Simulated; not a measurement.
**Nudged elastic band of WH₇OF (part 1 of 2)**

System: WH₇OF.
Method: RHF/def2-SVP.

The run did not end well. It belongs to a series of runs on one base structure; here: band between the two ends.

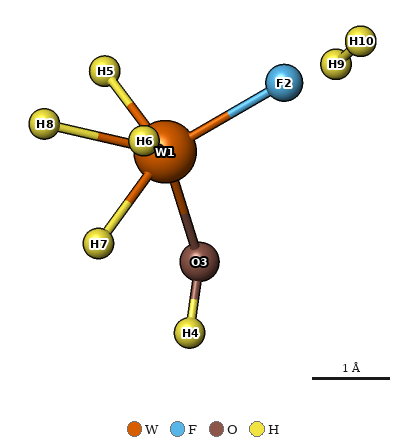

**Figure 1.** The input geometry (ball-and-stick view, seen at a tilt; atoms are numbered from 1 in the order of the input). Sticks mark near contacts. Bond lengths as drawn: F–W 1.88 Å, H–H 0.75 Å, H–O 0.94 Å, H–W 1.66 to 1.68 Å and O–W 1.87 Å.

**The input**
```yaml
crystal:
  periodic: [false, false, false]
  atoms:
    - { symbol: W, position_ang: [-0.010464, -0.164759, 0.017656] }
    - { symbol: F, position_ang: [-0.539255, 0.159407, 1.796955] }
    - { symbol: O, position_ang: [1.800316, -0.643828, -0.022469] }
    - { symbol: H, position_ang: [2.27827, -1.402373, -0.319655] }
    - { symbol: H, position_ang: [-0.042727, 1.341602, -0.735601] }
    - { symbol: H, position_ang: [-1.418327, -1.046528, 0.073334] }
    - { symbol: H, position_ang: [-0.083535, -1.524489, -0.92754] }
    - { symbol: H, position_ang: [-0.919386, -0.039493, -1.37848] }
    - { symbol: H, position_ang: [2.144799, 2.457129, 1.871528] }
    - { symbol: H, position_ang: [1.591809, 2.312032, 2.351771] }
basis:
  gaussian: { orbitals: def2-SVP }
hamiltonian:
  xc: hf
neb:
  order_check: false
  images: 9
  f_tol: 0.05
  max_iterations: 34
  optimiser: lbfgs
  climbing: immediate
  final_atoms:
    - { symbol: W, position_ang: [0.17175135, 0.09081983, -0.39619086] }
    - { symbol: F, position_ang: [1.61525078, 0.25930089, 2.56645602] }
    - { symbol: O, position_ang: [1.76655252, -0.79579307, -0.18132656] }
    - { symbol: H, position_ang: [2.34595239, -0.89005245, 0.56509944] }
    - { symbol: H, position_ang: [0.35322056, 1.4756247, -1.3337177] }
    - { symbol: H, position_ang: [-0.89266004, -0.00125839, 0.91212203] }
    - { symbol: H, position_ang: [-1.10766296, -0.98051698, -0.60134881] }
    - { symbol: H, position_ang: [-0.37575438, -0.05385047, -1.97175732] }
    - { symbol: H, position_ang: [0.01995029, 1.54405639, 0.45369249] }
    - { symbol: H, position_ang: [0.9048995, 0.80036955, 2.71447028] }
  initial_path:
    images:
      - { positions_ang: [[-0.010464, -0.164759, 0.017656], [-0.539255, 0.159407, 1.796955], [1.800316, -0.643828, -0.022469], [2.27827, -1.402373, -0.319655], [-0.042727, 1.341602, -0.735601], [-1.418327, -1.046528, 0.073334], [-0.083535, -1.524489, -0.92754], [-0.919386, -0.039493, -1.37848], [2.144799, 2.457129, 1.871528], [1.591809, 2.312032, 2.351771]] }
      - { positions_ang: [[-0.00895385, -0.13388559, 0.01634217], [-0.4222694, 0.1268182, 1.87967192], [1.82749791, -0.50940618, -0.0243491], [2.28097149, -1.30525172, -0.26702064], [-0.04164376, 1.41513318, -0.58718337], [-1.47909153, -0.84615828, 0.06850158], [-0.06053113, -1.56559956, -0.73889468], [-0.74368857, -0.03474465, -1.44448106], [1.97792106, 2.2458381, 1.62018961], [1.47128778, 2.05595649, 2.20472256]] }
      - { positions_ang: [[-0.00744369, -0.10301218, 0.01502835], [-0.3052838, 0.0942294, 1.96238885], [1.85467981, -0.37498436, -0.02622921], [2.28367299, -1.20813043, -0.21438629], [-0.04056052, 1.48866437, -0.43876574], [-1.53985607, -0.64578855, 0.06366917], [-0.03752727, -1.60671012, -0.55024937], [-0.56799113, -0.02999631, -1.51048211], [1.81104312, 2.03454719, 1.36885123], [1.35076657, 1.79988099, 2.05767412]] }
      - { positions_ang: [[-0.00593354, -0.07213877, 0.01371452], [-0.18829821, 0.0616406, 2.04510577], [1.88186172, -0.24056254, -0.02810931], [2.28637448, -1.11100915, -0.16175193], [-0.03947729, 1.56219555, -0.29034811], [-1.6006206, -0.44541883, 0.05883675], [-0.0145234, -1.64782068, -0.36160405], [-0.3922937, -0.02524796, -1.57648317], [1.64416519, 1.82325629, 1.11751284], [1.23024535, 1.54380548, 1.91062568]] }
      - { positions_ang: [[-0.00442339, -0.04126535, 0.0124007], [-0.07131261, 0.0290518, 2.1278227], [1.90904362, -0.10614073, -0.02998941], [2.28907597, -1.01388786, -0.10911757], [-0.03839405, 1.63572674, -0.14193048], [-1.66138513, -0.2450491, 0.05400433], [0.00848047, -1.68893124, -0.17295873], [-0.21659627, -0.02049961, -1.64248422], [1.47728725, 1.61196539, 0.86617445], [1.10972413, 1.28772997, 1.76357724]] }
      - { positions_ang: [[-0.00291324, -0.01039194, 0.01108687], [0.04567299, -0.003537, 2.21053962], [1.93622553, 0.02828109, -0.03186951], [2.29177747, -0.91676658, -0.05648322], [-0.03731081, 1.70925792, 0.00648716], [-1.72214967, -0.04467938, 0.04917191], [0.03148434, -1.73004181, 0.01568659], [-0.04089883, -0.01575126, -1.70848528], [1.31040931, 1.40067448, 0.61483607], [0.98920291, 1.03165447, 1.61652879]] }
      - { positions_ang: [[0.03201968, 0.00985041, -0.07036868], [0.35958855, 0.04903058, 2.2817229], [1.90229093, -0.13653374, -0.06176092], [2.30261245, -0.91142375, 0.06783331], [0.04079546, 1.66253128, -0.26155382], [-1.55625174, -0.03599518, 0.22176194], [-0.19634512, -1.58013684, -0.10772049], [-0.10786994, -0.0233711, -1.76113969], [1.05231751, 1.42935086, 0.58260735], [0.97234223, 0.98539748, 1.83611709]] }
      - { positions_ang: [[0.0669526, 0.03009277, -0.15182422], [0.67350411, 0.10159816, 2.35290618], [1.86835632, -0.30134857, -0.09165233], [2.31344743, -0.90608093, 0.19214984], [0.11890174, 1.61580463, -0.52959479], [-1.39035382, -0.02731098, 0.39435196], [-0.42417458, -1.43023187, -0.23112757], [-0.17484105, -0.03099094, -1.81379409], [0.7942257, 1.45802724, 0.55037864], [0.95548155, 0.9391405, 2.05570539]] }
      - { positions_ang: [[0.10188552, 0.05033512, -0.23327977], [0.98741966, 0.15416573, 2.42408946], [1.83442172, -0.46616341, -0.12154374], [2.32428242, -0.9007381, 0.31646638], [0.19700801, 1.56907799, -0.79763576], [-1.22445589, -0.01862678, 0.56694198], [-0.65200404, -1.28032691, -0.35453465], [-0.24181216, -0.03861078, -1.8664485], [0.5361339, 1.48670362, 0.51814992], [0.93862086, 0.89288352, 2.27529369]] }
      - { positions_ang: [[0.13681844, 0.07057748, -0.31473532], [1.30133522, 0.20673331, 2.49527274], [1.80048712, -0.63097824, -0.15143515], [2.3351174, -0.89539528, 0.44078291], [0.27511428, 1.52235134, -1.06567673], [-1.05855797, -0.00994259, 0.739532], [-0.8798335, -1.13042194, -0.47794173], [-0.30878327, -0.04623063, -1.91910291], [0.27804209, 1.51538001, 0.4859212], [0.92176018, 0.84662653, 2.49488199]] }
      - { positions_ang: [[0.17175135, 0.09081983, -0.39619086], [1.61525078, 0.25930089, 2.56645602], [1.76655252, -0.79579307, -0.18132656], [2.34595239, -0.89005245, 0.56509944], [0.35322056, 1.4756247, -1.3337177], [-0.89266004, -0.00125839, 0.91212203], [-1.10766296, -0.98051698, -0.60134881], [-0.37575438, -0.05385047, -1.97175732], [0.01995029, 1.54405639, 0.45369249], [0.9048995, 0.80036955, 2.71447028]] }
```

Hardware: 1 thread of Intel Xeon @ 2.50GHz (Skylake/Cascade Lake), 189 GiB of memory available, shared host.

Run as:
```bash
dft run input.yaml --threads 1 --pin off --max-ram 2048MiB --backend cpu --events-out ev --progress --plain --runs-dir out
```

**The program's output**
```
Engine: dft, x86_64-unknown-linux-gnu
Functional definition: HF
  exchange = exact_x
  correlation = 0
1013 factors; integrals over basis functions are off by at most 4.8e-4 eV
mean field evaluation 1: about -6650.2998 eV, gradient 4.4e1 eV
mean field evaluation 2: about -6650.4720 eV, gradient 4.4e1 eV
mean field evaluation 4: about -6654.3299 eV, gradient 3.5e0 eV
mean field evaluation 8: about -6654.3875 eV, gradient 3.5e-1 eV
mean field -6654.38858252 eV, -244.5442699010 hartree, gradient 2.8e-5 eV, S^2 0.000000; 0 other end points of the search recorded, 0 dependent functions left out
the calculation of the forces begins
reference -6654.38858252 eV, -244.5442699010 hartree; 19, 19 occupied and 76, 76 virtual orbitals, 1013 factors
1016 factors; integrals over basis functions are off by at most 1.2e-3 eV
mean field evaluation 16: about -6651.1134 eV, gradient 3.7e1 eV
mean field -6653.89552135 eV, -244.5261502371 hartree, gradient 3.3e-5 eV, S^2 0.000000; 0 other end points of the search recorded, 0 dependent functions left out
[... from here on the field's lines of each further geometry are left out, up to the last ...]
NEB iter   1: max|band force component| = 1.848e1 eV/Å  barrier→ = 7.7961 eV  barrier← = 7.3030 eV  CI = image 5  Δτ_max = 0.2000 Å  (562 SCF iters)
NEB iter   2: max|band force component| = 1.326e1 eV/Å  barrier→ = 6.5009 eV  barrier← = 6.0078 eV  CI = image 5  Δτ_max = 0.0759 Å  (421 SCF iters)
NEB iter   3: max|band force component| = 5.973e0 eV/Å  barrier→ = 5.9712 eV  barrier← = 5.4782 eV  CI = image 5  Δτ_max = 0.1195 Å  (401 SCF iters)
NEB iter   4: max|band force component| = 5.648e0 eV/Å  barrier→ = 4.8174 eV  barrier← = 4.3243 eV  CI = image 5  Δτ_max = 0.0572 Å  (413 SCF iters)
NEB iter   5: max|band force component| = 2.580e0 eV/Å  barrier→ = 4.5463 eV  barrier← = 4.0533 eV  CI = image 5  Δτ_max = 0.0936 Å  (400 SCF iters)
NEB iter   6: max|band force component| = 3.036e0 eV/Å  barrier→ = 4.0843 eV  barrier← = 3.5913 eV  CI = image 5  Δτ_max = 0.0519 Å  (387 SCF iters)
NEB iter   7: max|band force component| = 2.139e0 eV/Å  barrier→ = 4.0070 eV  barrier← = 3.5139 eV  CI = image 5  Δτ_max = 0.0513 Å  (393 SCF iters)
NEB iter   8: max|band force component| = 3.190e0 eV/Å  barrier→ = 3.9613 eV  barrier← = 3.4682 eV  CI = image 5  Δτ_max = 0.0595 Å  (401 SCF iters)
NEB iter   9: max|band force component| = 3.449e0 eV/Å  barrier→ = 3.9472 eV  barrier← = 3.4541 eV  CI = image 5  Δτ_max = 0.0683 Å  (397 SCF iters)
NEB iter  10: max|band force component| = 2.932e0 eV/Å  barrier→ = 3.9139 eV  barrier← = 3.4208 eV  CI = image 5  Δτ_max = 0.0186 Å  (386 SCF iters)
NEB iter  11: max|band force component| = 1.820e0 eV/Å  barrier→ = 3.8746 eV  barrier← = 3.3815 eV  CI = image 5  Δτ_max = 0.2000 Å  (392 SCF iters)
NEB iter  12: max|band force component| = 1.603e0 eV/Å  barrier→ = 3.1295 eV  barrier← = 2.6365 eV  CI = image 5  Δτ_max = 0.1696 Å  (395 SCF iters)
NEB iter  13: max|band force component| = 6.810e0 eV/Å  barrier→ = 3.0621 eV  barrier← = 2.5690 eV  CI = image 5  Δτ_max = 0.1157 Å  (389 SCF iters)
NEB iter  14: max|band force component| = 2.802e0 eV/Å  barrier→ = 2.6855 eV  barrier← = 2.1925 eV  CI = image 5  Δτ_max = 0.0272 Å  (390 SCF iters)
NEB iter  15: max|band force component| = 1.296e0 eV/Å  barrier→ = 2.6360 eV  barrier← = 2.1429 eV  CI = image 5  Δτ_max = 0.0182 Å  (378 SCF iters)
NEB iter  16: max|band force component| = 1.284e0 eV/Å  barrier→ = 2.5966 eV  barrier← = 2.1036 eV  CI = image 5  Δτ_max = 0.0736 Å  (383 SCF iters)
NEB iter  17: max|band force component| = 2.857e0 eV/Å  barrier→ = 2.6351 eV  barrier← = 2.1421 eV  CI = image 5  Δτ_max = 0.0510 Å  (393 SCF iters)
NEB iter  18: max|band force component| = 2.560e0 eV/Å  barrier→ = 2.5629 eV  barrier← = 2.0698 eV  CI = image 5  Δτ_max = 0.0170 Å  (383 SCF iters)
NEB iter  19: max|band force component| = 7.715e-1 eV/Å  barrier→ = 2.5597 eV  barrier← = 2.0667 eV  CI = image 5  Δτ_max = 0.0218 Å  (365 SCF iters)
NEB iter  20: max|band force component| = 9.125e-1 eV/Å  barrier→ = 2.5597 eV  barrier← = 2.0666 eV  CI = image 5  Δτ_max = 0.0184 Å  (382 SCF iters)
NEB iter  21: max|band force component| = 7.713e-1 eV/Å  barrier→ = 2.5465 eV  barrier← = 2.0534 eV  CI = image 5  Δτ_max = 0.0303 Å  (371 SCF iters)
NEB iter  22: max|band force component| = 1.914e0 eV/Å  barrier→ = 2.5489 eV  barrier← = 2.0559 eV  CI = image 5  Δτ_max = 0.0410 Å  (375 SCF iters)
NEB iter  23: max|band force component| = 2.419e0 eV/Å  barrier→ = 2.5271 eV  barrier← = 2.0340 eV  CI = image 5  Δτ_max = 0.0463 Å  (377 SCF iters)
NEB iter  24: max|band force component| = 2.200e0 eV/Å  barrier→ = 2.5207 eV  barrier← = 2.0276 eV  CI = image 5  Δτ_max = 0.0136 Å  (361 SCF iters)
NEB iter  25: max|band force component| = 6.667e-1 eV/Å  barrier→ = 2.5177 eV  barrier← = 2.0247 eV  CI = image 5  Δτ_max = 0.0206 Å  (360 SCF iters)
NEB iter  26: max|band force component| = 8.744e-1 eV/Å  barrier→ = 2.5059 eV  barrier← = 2.0128 eV  CI = image 5  Δτ_max = 0.0164 Å  (371 SCF iters)
NEB iter  27: max|band force component| = 7.289e-1 eV/Å  barrier→ = 2.4991 eV  barrier← = 2.0061 eV  CI = image 5  Δτ_max = 0.0251 Å  (368 SCF iters)
NEB iter  28: max|band force component| = 1.929e0 eV/Å  barrier→ = 2.4825 eV  barrier← = 1.9894 eV  CI = image 5  Δτ_max = 0.0402 Å  (370 SCF iters)
NEB iter  29: max|band force component| = 2.308e0 eV/Å  barrier→ = 2.4753 eV  barrier← = 1.9822 eV  CI = image 5  Δτ_max = 0.0443 Å  (363 SCF iters)
NEB iter  30: max|band force component| = 2.155e0 eV/Å  barrier→ = 2.4680 eV  barrier← = 1.9750 eV  CI = image 5  Δτ_max = 0.0156 Å  (361 SCF iters)
NEB iter  31: max|band force component| = 5.217e-1 eV/Å  barrier→ = 2.4654 eV  barrier← = 1.9723 eV  CI = image 5  Δτ_max = 0.0095 Å  (356 SCF iters)
NEB iter  32: max|band force component| = 4.756e-1 eV/Å  barrier→ = 2.4572 eV  barrier← = 1.9642 eV  CI = image 5  Δτ_max = 0.0623 Å  (359 SCF iters)
NEB iter  33: max|band force component| = 2.801e0 eV/Å  barrier→ = 2.4046 eV  barrier← = 1.9115 eV  CI = image 5  Δτ_max = 0.0522 Å  (392 SCF iters)
the calculation of the forces begins
reference -6653.52570938 eV, -244.5125598980 hartree; 19, 19 occupied and 76, 76 virtual orbitals, 1015 factors
these checks for a lower state are left out or cut short: starts, cluster_reference, orbital_swaps, neighbouring_geometries, increment
1017 factors; integrals over basis functions are off by at most 1.1e-3 eV
mean field evaluation 2592: about -6653.6311 eV, gradient 3.6e-2 eV
mean field -6653.82369681 eV, -244.5235107341 hartree, gradient 8.1e-5 eV, S^2 0.000000; 0 other end points of the search recorded, 0 dependent functions left out
the calculation of the forces begins
reference -6653.82369681 eV, -244.5235107341 hartree; 19, 19 occupied and 76, 76 virtual orbitals, 1017 factors
NEB iter  34: max|band force component| = 2.690e0 eV/Å  barrier→ = 2.3974 eV  barrier← = 1.9044 eV  CI = image 5  Δτ_max = 0.0233 Å  (360 SCF iters)
```

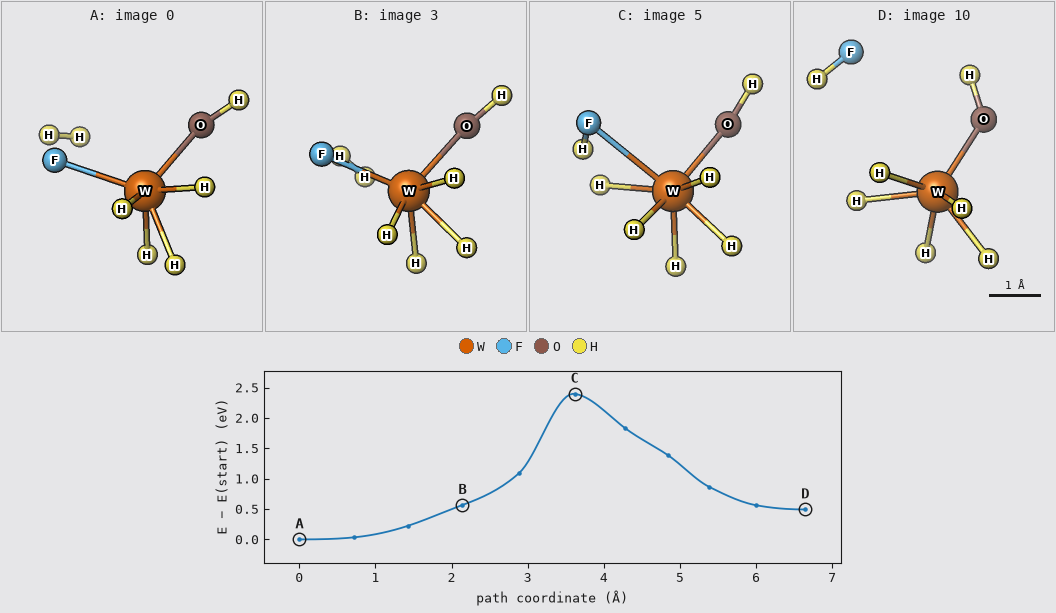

**Figure 2.** Images of the last band (counted from 0; ball-and-stick, seen at a tilt) above the energy along the path; the line is a cubic interpolation that uses the forces. The highest image is number 5, 2.397 eV above the start and 1.904 eV above the end (the climbing image); the end lies 0.493 eV above the start. The path is 6.64 Å long. The band had not converged after 34 iterations.

The run behind this (10 atoms in its input) lasted 28 min of wall time on one thread of Intel Xeon at 2.5 GHz (Skylake/Cascade Lake). The machine was shared, so the time is rough. The program was a development build.
